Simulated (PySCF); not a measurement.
**Interaction-energy calculation, with input and output: AlHF (charge +3)**

AlHF, charge +3, computed with wB97M-D3(BJ)/def2-TZVPD interaction energy, counterpoise and uncorrected, gas phase (PySCF 2.14.0).

The run did not end well. The geometry comes from this level: PBE0-D3(BJ)/def2-TZVPD.

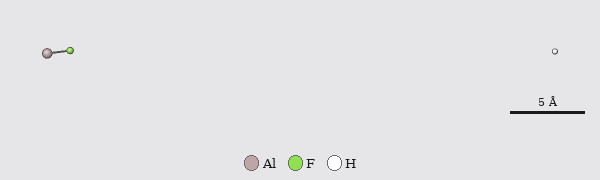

Figure 1. The structure as given in the input (ball-and-stick view, seen on its broad side). Sticks mark near contacts.

Input file
```
{"job": {"kind": "inter", "xc": "wB97M-D3(BJ)", "basis": "def2-TZVPD", "pairs": false}, "charge": 3, "multiplicity": 1, "parts": [{"atoms": "0-0", "charge": 3, "multiplicity": 1}, {"atoms": "1-2", "charge": 0, "multiplicity": 1}]}
Al     9.186483    -6.199723    -0.514039
F      7.865027    -5.497127    -0.042219
H    -20.279754    10.355676     5.910398
```

The first line tells a small driver script what to run in PySCF; the rest is the geometry in Å.

Run on 1 CPU thread, shared host.

Launched with:
```bash
OMP_NUM_THREADS=1 python <driver script> task.json out
```

Log
```
part 1, own basis, geometry of the cluster
coarse grid: 6352 points
cycle   1  E = -240.4397982239  dE =  1.869e+00  |g| = 2.465e-01  |ddm| = 1.819e+00
cycle   2  E = -240.4439672811  dE = -4.169e-03  |g| = 1.219e-01  |ddm| = 7.278e-02
cycle   3  E = -240.4446678120  dE = -7.005e-04  |g| = 4.911e-03  |ddm| = 1.882e-02
cycle   4  E = -240.4446689661  dE = -1.154e-06  |g| = 7.298e-05  |ddm| = 1.043e-03
final grid: 11896 points
cycle   5  E = -240.4446817528  dE = -8.091e-10  |g| = 1.542e-05  |ddm| = 2.906e-05
converged SCF energy = -240.4446817528

part 2, own basis, geometry of the cluster
coarse grid: 7776 points
cycle   1  E = -99.7896702755  dE =  1.914e-01  |g| = 8.390e-01  |ddm| = 5.437e-01
cycle   2  E = -84.6841941740  dE =  1.511e+01  |g| = 2.609e+00  |ddm| = 3.407e+00
cycle   3  E = -99.7638776023  dE = -1.508e+01  |g| = 9.396e-01  |ddm| = 3.413e+00
cycle   4  E = -99.1567012801  dE =  6.072e-01  |g| = 1.313e+00  |ddm| = 1.407e+00
cycle   5  E = -99.2513074251  dE = -9.461e-02  |g| = 1.157e+00  |ddm| = 1.681e-01
cycle   6  E = -99.8405586010  dE = -5.893e-01  |g| = 6.632e-01  |ddm| = 1.375e+00
cycle   7  E = -99.2968334863  dE =  5.437e-01  |g| = 1.057e+00  |ddm| = 1.376e+00
cycle   8  E = -99.3235844667  dE = -2.675e-02  |g| = 1.002e+00  |ddm| = 5.576e-02
cycle   9  E = -99.8123959899  dE = -4.888e-01  |g| = 7.825e-01  |ddm| = 1.385e+00
cycle  10  E = -99.6348751696  dE =  1.775e-01  |g| = 1.271e+00  |ddm| = 2.451e-01
cycle  11  E = -99.7942997297  dE = -1.594e-01  |g| = 8.616e-01  |ddm| = 2.221e-01
...
cycle 183  E = -99.0610827101  dE =  8.007e-01  |g| = 1.470e+00  |ddm| = 1.384e+00
cycle 184  E = -99.0443703289  dE =  1.671e-02  |g| = 1.494e+00  |ddm| = 5.523e-02
cycle 185  E = -99.0135245468  dE =  3.085e-02  |g| = 1.533e+00  |ddm| = 4.808e-02
cycle 186  E = -98.9944290896  dE =  1.910e-02  |g| = 1.557e+00  |ddm| = 3.058e-02
cycle 187  E = -99.0279703749  dE = -3.354e-02  |g| = 1.508e+00  |ddm| = 3.898e-02
cycle 188  E = -99.0698738970  dE = -4.190e-02  |g| = 1.445e+00  |ddm| = 4.651e-02
cycle 189  E = -99.0575724223  dE =  1.230e-02  |g| = 1.468e+00  |ddm| = 1.429e-02
cycle 190  E = -99.3100040510  dE = -2.524e-01  |g| = 1.011e+00  |ddm| = 3.331e-01
not converged; second-order solver
second-order solver failed: KeyError
SCF not converged, last energy = -99.3100040510

part 1, own basis, relaxed alone: E = -240.4446817528 (as before)

part 2, own basis, relaxed alone
coarse grid: 7776 points
cycle   1  E = -100.4687983319  dE = -9.468e-02  |g| = 4.645e-01  |ddm| = 6.194e-01
cycle   2  E = -100.4724506559  dE = -3.652e-03  |g| = 5.042e-01  |ddm| = 3.810e-01
cycle   3  E = -100.5053290342  dE = -3.288e-02  |g| = 2.575e-02  |ddm| = 1.679e-01
cycle   4  E = -100.5054050731  dE = -7.604e-05  |g| = 5.015e-03  |ddm| = 1.077e-02
cycle   5  E = -100.5054097264  dE = -4.653e-06  |g| = 4.343e-04  |ddm| = 3.769e-03
final grid: 16976 points
cycle   6  E = -100.5053975321  dE = -6.422e-08  |g| = 1.020e-04  |ddm| = 8.204e-04
cycle   7  E = -100.5053975356  dE = -3.479e-09  |g| = 7.358e-05  |ddm| = 2.157e-04
cycle   8  E = -100.5053975363  dE = -7.134e-10  |g| = 2.192e-05  |ddm| = 3.699e-05
converged SCF energy = -100.5053975363
```

Outcome

| quantity | value |
| --- | --- |
| outcome | not converged |
| wall time | 9.2 s |
| peak memory | 0.34 GiB |

Diagnosis

The run did not converge. At least one of its steps failed, so the values that rest on that step are not results. Checks after the run noted: the SCF of a part did not converge.

Hardware used: one thread of Arm Neoverse N1. The machine was shared with other jobs.
